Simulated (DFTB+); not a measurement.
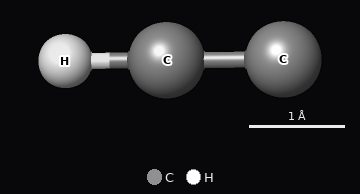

*The input geometry (ball-and-stick view, seen on its broad side).*

Bond lengths as drawn: C–C 1.24 Å and C–H 1.07 Å.

**C2H (charge −1): excited-state calculation**

The run: excited-state calculation of C2H, charge −1, SMILES [C-]#C. Method and program: DFTB2, R-SCC (DFTB+ 25.1).

The geometry comes from this level: PBE0-D4/def2-TZVPD.

Log
```
|  DFTB+ development version (commit: a23bfb2)

Reading input file 'dftb_in.hsd'
Parser version: 14

--------------------------------------------------------------------------------
Reading SK-files:
./slakos/cc.spl
./slakos/ch.spl
./slakos/hh.spl
Done.

Processed input in HSD format written to 'dftb_pin.hsd'

Starting initialization...
--------------------------------------------------------------------------------
WARNING!
-> Dipole printed for a charged system : origin dependent quantity
OpenMP threads:              1
Chosen random seed:          476999031
Current stacksize:           unlimited
Mode:                        Static calculation
Self consistent charges:     Yes
SCC-tolerance:                 0.100000E-07
Max. scc iterations:                    100
Shell resolved Hubbard:      No
Spin polarisation:           No
Nr. of up electrons:             5.000000
Nr. of down electrons:           5.000000
Periodic boundaries:         No
Electronic solver:           Relatively robust
Casida solver:               Stratmann, SubSpace:   20
Mixer:                       Broyden mixer
Mixing parameter:                  0.200000
Nr. of chrg. vec. in memory:            100
Max. SCC-cycles:                        100
Electronic temperature:              0.100000E-07 H      0.272114E-06 eV
Initial charges:             Set automatically (system chrg:  -0.100E+01)
Included shells:             C:  s, p
                             H:  s
Extra options:
                             Mulliken analysis

--------------------------------------------------------------------------------

***  Geometry step: 0

 iSCC Total electronic   Diff electronic      SCC error
    1   -0.38447582E+01    0.00000000E+00    0.62250560E+00
    2   -0.38665257E+01   -0.38447582E+01    0.27763946E+00
    3   -0.38726222E+01   -0.21767553E-01    0.67375570E-01
    4   -0.38727601E+01   -0.60964917E-02    0.44869387E-02
    5   -0.38727605E+01   -0.13790029E-03    0.26016325E-04
    6   -0.38727605E+01   -0.39813037E-06    0.35166662E-07
    7   -0.38727605E+01   -0.33428815E-10    0.18651747E-12

>> Stratmann diagonalisation of response matrix
   Total dimension of A+B:     20 inital subspace:     20
>> Stratmann converged

Total Energy:                       -3.7086351686 H         -100.9171 eV
Extrapolated to 0K:                 -3.7086351686 H         -100.9171 eV
Total Mermin free energy:           -3.7086351686 H         -100.9171 eV
Force related energy:               -3.7086351686 H         -100.9171 eV

--------------------------------------------------------------------------------
--------------------------------------------------------------------------------
SCC                                    +       0.00 ( 70.6%)       0.01 ( 91.7%)
--------------------------------------------------------------------------------
Missing                                +       0.00 ( 29.4%)       0.00 (  8.3%)
Total                                  =       0.00 (100.0%)       0.01 (100.0%)
--------------------------------------------------------------------------------
```

File detailed.out
```
Fermi distribution function

Calculation with static geometry

********************************************************************************
 iSCC Total electronic   Diff electronic      SCC error
    7   -0.38727605E+01   -0.33428815E-10    0.18651747E-12
********************************************************************************

 Total charge:    -1.00000000

 Atomic gross charges (e)
 Atom           Charge
    1      -0.66142572
    2      -0.36947764
    3       0.03090337

Nr. of electrons (up):     10.00000000
Atom populations (up)
 Atom       Population
    1       4.66142572
    2       4.36947764
    3       0.96909663

l-shell populations (up)
 Atom Sh.   l       Population
    1   1   0       1.64689103
    1   2   1       3.01453469
    2   1   0       1.26124182
    2   2   1       3.10823582
    3   1   0       0.96909663

Orbital populations (up)
 Atom Sh.   l   m       Population  Label
    1   1   0   0       1.64689103  s
    1   2   1  -1       1.09332050  p_y
    1   2   1   0       0.93466224  p_z
    1   2   1   1       0.98655195  p_x
    2   1   0   0       1.26124182  s
    2   2   1  -1       0.97721048  p_y
    2   2   1   0       1.08277290  p_z
    2   2   1   1       1.04825244  p_x
    3   1   0   0       0.96909663  s

Fermi level:                         0.2097636369 H            5.7080 eV
Band energy:                        -0.4422835219 H          -12.0351 eV
TS:                                  0.0000000000 H            0.0000 eV
Band free energy (E-TS):            -0.4422835219 H          -12.0351 eV
Extrapolated E(0K):                 -0.4422835219 H          -12.0351 eV
Input / Output electrons (q):     10.0000000000     10.0000000000

Energy H0:                          -4.0629441043 H         -110.5583 eV
Energy SCC:                          0.1901835805 H            5.1752 eV
Total Electronic energy:            -3.8727605238 H         -105.3832 eV
Repulsive energy:                    0.1641253552 H            4.4661 eV
Total energy:                       -3.7086351686 H         -100.9171 eV
Extrapolated to 0:                  -3.7086351686 H         -100.9171 eV
Total Mermin free energy:           -3.7086351686 H         -100.9171 eV
Force related energy:               -3.7086351686 H         -100.9171 eV

Non-constrained calculation

SCC converged

Warning: dipole moment is not defined absolutely!
Dipole moment:   -0.80129725   -1.14069084   -0.56717079 au
Dipole moment:   -2.03669462   -2.89934715   -1.44160447 Debye
```

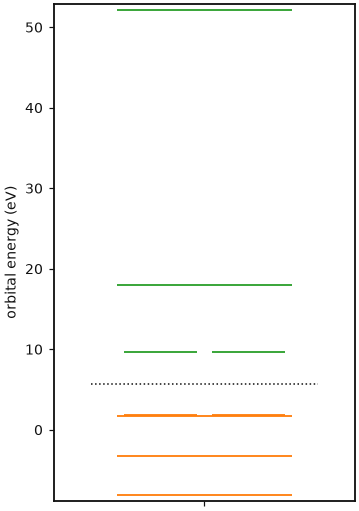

*Orbital energies near the frontier; the dotted line parts filled from empty levels, and levels within 0.02 eV of each other stand side by side.*

Highest filled 1.81 eV, lowest empty 9.61 eV, 7.80 eV apart.

The run was set up as follows.

The input (dftb_in.hsd)
```
# DFTB2 excited states
Geometry = xyzFormat {
  <<< "geo.xyz"
}
Hamiltonian = DFTB {
  SCC = Yes
  SlaterKosterFiles = Type2FileNames {
    Prefix = "slakos/"
    Separator = ""
    Suffix = ".spl"
    LowerCaseTypeName = Yes
  }
  MaxAngularMomentum {
    C = "p"
    H = "s"
  }
  Charge = -1
  SCCTolerance = 1e-08
}
ExcitedState {
  Casida {
    NrOfExcitations = 3
    Symmetry = Singlet
    Diagonaliser = Stratmann {}
  }
}
Options {
  WriteResultsTag = Yes
}
ParserOptions {
  ParserVersion = 14
}
```

File geo.xyz
```
3

C      0.629700     0.896400     0.445600
C     -0.029800    -0.042400    -0.020900
H     -0.599900    -0.854000    -0.424700
```

Run as:
```bash
dftb+ > run.log
```

Summary

| quantity | value |
| --- | --- |
| outcome | converged |
| Mermin free energy | −3.708635 hartree |
| basis functions | 9 |
| HOMO | 1.81 eV |
| LUMO | 9.61 eV |
| lowest excitation | 7.80 eV |
| hardware | 1 thread of Intel Xeon (Sapphire Rapids), 32 GiB of memory available, shared host |
| peak memory | 0.073 GiB |

Notes

Settings chosen away from the usual ones: roots.

The DFTB+ run behind this (3 atoms in its input) took 0.06 s (wall time) on one thread of Intel Xeon Platinum 8488C (Sapphire Rapids). The machine was shared with other jobs, which can slow a run.
